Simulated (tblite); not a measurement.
**CH3ClOSi (SMILES O=C[SiH2]Cl): levels of theory compared**

Wanted: a comparison of 3 runs (GFN2-xTB, GFN1-xTB, IPEA1-xTB) of CH3ClOSi. 

The calculation is run with tblite 0.8.0.

32 further runs of the same task are left out: 32 set aside as unsound or not needed.

### 1 The molecule

CH3ClOSi: 7 atoms, total charge 0, spin state singlet. SMILES: `O=C[SiH2]Cl`. One bond was lengthened or shortened from a relaxed shape.

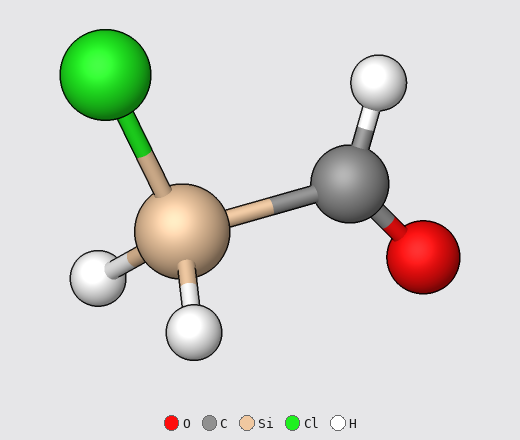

Viewed from a chosen angle; oxygen red, carbon grey, silicon light orange, chlorine green, hydrogen white.

### 2 Energy and gradient at GFN2-xTB (run 1)

Input file run.py:

```python
import json
import numpy as np
from ase import Atoms
from tblite.ase import TBLite
from ase.units import Hartree
from ase.units import Debye

system = Atoms(
    symbols=["O", "C", "Si", "Cl", "H", "H", "H"],
    positions=[
        [0.517880, -1.778831, 1.051470],
        [0.167140, -1.216201, 0.048010],
        [0.168820, 0.700219, -0.147260],
        [-0.429590, 1.072949, -2.029900],
        [-0.185200, -1.822321, -0.816930],
        [-0.913770, 1.347570, 0.956330],
        [1.522090, 1.189909, 0.074460],
    ],
)
start = system.get_positions()

system.calc = TBLite(
    method="GFN2-xTB",
    charge=0,
    multiplicity=1,
    accuracy=0.1,
    verbosity=0,
)
print(f"E: {system.get_potential_energy() / Hartree:.6f} Eh")
print(f"Dipole: {np.linalg.norm(system.get_dipole_moment()) / Debye:.4f} D")
for a, q in zip(system, system.get_charges()):
    print(f"{a.symbol}{a.index + 1} {q:+.4f}")
print("Forces (eV/angstrom):")
for a, F in zip(system, system.get_forces()):
    print(f"{a.symbol:<2} {F[0]:11.6f} {F[1]:11.6f} {F[2]:11.6f}")
json.dump(dict(energy=system.get_potential_energy(), forces=system.get_forces().tolist(), dipole=system.get_dipole_moment().tolist(), charges=system.get_charges().tolist(),
               symbols=system.get_chemical_symbols(), start=start.tolist(), final=system.positions.tolist()), open("results.json", "w"))
```

Command:

```sh
$ python run.py
```

The program printed:

```text
E: -14.005238 Eh
Dipole: 1.5669 D
O1 -0.3128
C2 +0.1102
Si3 +0.4809
Cl4 -0.2079
H5 +0.0221
H6 -0.0642
H7 -0.0283
Forces (eV/angstrom):
O     0.022197   -0.010568   -0.002699
C    -0.082011    0.073637    0.044481
Si   -1.159069    0.661303    1.171349
Cl   -0.007553    0.007696    0.074815
H     0.003868    0.006339   -0.006589
H     1.295731   -0.781022   -1.319219
H    -0.073163    0.042615    0.037862
```

Run time: 0.25 s. Hardware: 1 thread of Intel Xeon at 2.70GHz, shared host.

### 3 Energy and gradient at GFN1-xTB (run 2)

Input file start.xyz:

```xyz
7

O      0.517880    -1.778831     1.051470
C      0.167140    -1.216201     0.048010
Si     0.168820     0.700219    -0.147260
Cl    -0.429590     1.072949    -2.029900
H     -0.185200    -1.822321    -0.816930
H     -0.913770     1.347570     0.956330
H      1.522090     1.189909     0.074460
```

Input file script.py:

```python
# GFN1-xTB energy and gradient
import json
import numpy as np
from tblite.interface import Calculator
from tblite.interface import symbols_to_numbers

symbols = list(map(str, np.loadtxt("start.xyz", skiprows=2, usecols=0, dtype=str, ndmin=1)))
numbers = np.array(symbols_to_numbers(symbols))
positions = np.loadtxt("start.xyz", skiprows=2, usecols=(1, 2, 3), ndmin=2) / 0.5291772

calculator = Calculator("GFN1-xTB", numbers, positions, charge=0, uhf=0)
calculator.set("verbosity", 0)
calculator.set("accuracy", 0.1)
sp = calculator.singlepoint()

print(f"Total energy: {sp.get('energy') * 27.211386:.8f} eV")
eps = np.atleast_2d(sp.get("orbital-energies")) * 27.211386
occ = np.atleast_2d(sp.get("orbital-occupations"))
filled = occ.sum(axis=0) if eps.shape[0] == 1 else occ[0]
homo = np.nonzero(filled > 0.5)[0].max()
print(f"HOMO {eps[0, homo]:.4f} eV")
if homo + 1 < eps.shape[1]:
    print(f"LUMO {eps[0, homo + 1]:.4f} eV, gap {eps[0, homo + 1] - eps[0, homo]:.4f} eV")
mu = sp.get("dipole") * 2.541746
print(f"dipole: {np.linalg.norm(mu):.4f} D, components " + " ".join(f"{c:.4f}" for c in mu))
q = sp.get("charges")
g = sp.get("gradient")
print("atom     charge      dE/dx        dE/dy        dE/dz   (Eh/bohr)")
for i, s in enumerate(symbols):
    print(f"{s:<2}{i + 1:<3} {q[i]:9.4f} {g[i, 0]:12.7f} {g[i, 1]:12.7f} {g[i, 2]:12.7f}")
print(f"gradient norm {np.linalg.norm(g):.6f} Eh/bohr")
out = {k: np.asarray(sp.get(k)).tolist() for k in ("energy", "gradient", "charges", "dipole", "orbital-energies", "orbital-occupations")}
out.update(symbols=symbols, positions=(positions * 0.529177210903).tolist())
json.dump(out, open("results.json", "w"))
```

Command:

```sh
$ python script.py
```

The program printed:

```text
Total energy: -396.01257297 eV
HOMO -11.1691 eV
LUMO -8.6993 eV, gap 2.4698 eV
dipole: 2.6032 D, components -0.2881 1.5037 -2.1053
atom     charge      dE/dx        dE/dy        dE/dz   (Eh/bohr)
O 1     -0.4505   -0.0077172    0.0124109   -0.0197106
C 2      0.3172    0.0074146   -0.0149558    0.0129301
Si3      0.3024    0.0274109   -0.0174994   -0.0204139
Cl4     -0.0564   -0.0009459   -0.0024670   -0.0048108
H 5      0.0025    0.0013572    0.0076464    0.0043854
H 6     -0.0721   -0.0316175    0.0166504    0.0298525
H 7     -0.0431    0.0040979   -0.0017855   -0.0022328
gradient norm 0.069462 Eh/bohr
```

It took 0.18 s on 1 thread of Intel Xeon at 2.70GHz, shared host.

### 4 Energy and forces at IPEA1-xTB (run 3)

start.xyz is that of step 3.

Input file job.py:

```python
import json
import numpy as np
from tblite.interface import Calculator
from tblite.interface import symbols_to_numbers

symbols = list(map(str, np.loadtxt("start.xyz", skiprows=2, usecols=0, dtype=str, ndmin=1)))
numbers = np.array(symbols_to_numbers(symbols))
positions = np.loadtxt("start.xyz", skiprows=2, usecols=(1, 2, 3), ndmin=2) / 0.52917721

tb = Calculator("IPEA1-xTB", numbers, positions, charge=0, uhf=0)
tb.set("accuracy", 0.1)
tb.add("spin-polarization", 1.0)
result = tb.singlepoint()

print(f"E(total): {result.get('energy'):.8f} Eh")
eps = np.atleast_2d(result.get("orbital-energies")) * 27.211386
occ = np.atleast_2d(result.get("orbital-occupations"))
filled = occ.sum(axis=0) if eps.shape[0] == 1 else occ[0]
homo = np.nonzero(filled > 0.5)[0].max()
print("  MO   occupation   energy/eV")
for i in range(max(0, homo - 4), min(eps.shape[1], homo + 5)):
    print(f"{i + 1:4d} {filled[i]:10.4f} {eps[0, i]:12.4f}")
mu = result.get("dipole") * 2.541746
print(f"|mu|: {np.linalg.norm(mu):.4f} D, components " + " ".join(f"{c:.4f}" for c in mu))
q = result.get("charges")
g = result.get("gradient")
print("atom     charge      dE/dx        dE/dy        dE/dz   (Eh/bohr)")
for i, s in enumerate(symbols):
    print(f"{s:<2}{i + 1:<3} {q[i]:9.4f} {g[i, 0]:12.7f} {g[i, 1]:12.7f} {g[i, 2]:12.7f}")
print(f"gradient norm {np.linalg.norm(g):.6f} Eh/bohr")
out = {k: np.asarray(result.get(k)).tolist() for k in ("energy", "gradient", "charges", "dipole", "orbital-energies", "orbital-occupations")}
out.update(symbols=symbols, positions=(positions * 0.529177210903).tolist())
json.dump(out, open("results.json", "w"))
```

Command:

```sh
$ python job.py
```

The program printed:

```text
------------------------------------------------------------
  cycle        total energy    energy error   density error
------------------------------------------------------------
      1     -14.91026522733  -1.5018554E+01   3.1146586E-01
      2     -14.95324157054  -4.2976343E-02   2.3715352E-01
      3     -15.03349374882  -8.0252178E-02   1.3849195E-01
      4     -15.10417609985  -7.0682351E-02   2.0049802E-02
      5     -15.10617129846  -1.9951986E-03   3.0741314E-03
      6     -15.10620903052  -3.7732058E-05   9.8309855E-04
      7     -15.10621166656  -2.6360349E-06   5.9070696E-04
      8     -15.10621388934  -2.2227833E-06   1.0960368E-04
      9     -15.10621392221  -3.2868371E-08   2.8450851E-05
     10     -15.10621392601  -3.7969006E-09   2.6074560E-06
     11     -15.10621392605  -4.1742609E-11   5.4417423E-07
------------------------------------------------------------

 total:                                   0.008 sec
E(total): -15.10621393 Eh
  MO   occupation   energy/eV
   8     1.0000     -14.2478
   9     1.0000     -14.1121
  10     1.0000     -13.9831
  11     1.0000     -13.0818
  12     1.0000     -10.8813
  13     0.0000      -8.1046
  14     0.0000      -6.0736
  15     0.0000      -5.5611
  16     0.0000      -5.0254
|mu|: 1.1752 D, components 0.1243 0.8966 -0.7495
atom     charge      dE/dx        dE/dy        dE/dz   (Eh/bohr)
O 1     -0.2663   -0.0064964    0.0075300   -0.0159256
C 2      0.1132    0.0077564   -0.0144812    0.0129266
Si3      0.2456    0.0339750   -0.0281351   -0.0221607
Cl4     -0.0688   -0.0064788    0.0017932   -0.0232205
H 5      0.0439    0.0006436    0.0054576    0.0030459
H 6     -0.0391   -0.0454583    0.0253209    0.0450351
H 7     -0.0285    0.0160585    0.0025146    0.0002992
gradient norm 0.094077 Eh/bohr
```

Wall time 0.16 s (1 thread of Intel Xeon at 2.70GHz, shared host).

### 5 Overview of the runs

| run | level | spin polarization | energy (Eh) | dipole moment (D) | largest force (eV/Å) | wall time |
| --- | --- | --- | --- | --- | --- | --- |
| 1 | GFN2-xTB | – | -14.005238 | 1.57 | 2.007 | 0.25 s |
| 2 | GFN1-xTB | – | -14.553194 | 2.60 | 2.394 | 0.18 s |
| 3 | IPEA1-xTB | 1 | -15.106214 | 1.18 | 3.539 | 0.16 s |

### 6 What came out

| quantity | value |
| --- | --- |
| run 3: total energy | -15.10621 Eh |
| run 3: dipole moment | 1.18 D |
| run 3: HOMO energy | -10.88 eV |
| run 3: LUMO energy | -8.10 eV |
| run 3: HOMO–LUMO gap | 2.78 eV |
| run 3: largest force on an atom | 3.539 eV/Å |

The dipole moment (its size) runs from 1.18 D (IPEA1-xTB) to 2.60 D (GFN1-xTB). Force-field and semi-empirical energies have zeros of their own, so their totals don't compare. All runs together took 0.59 s, the longest 0.25 s.
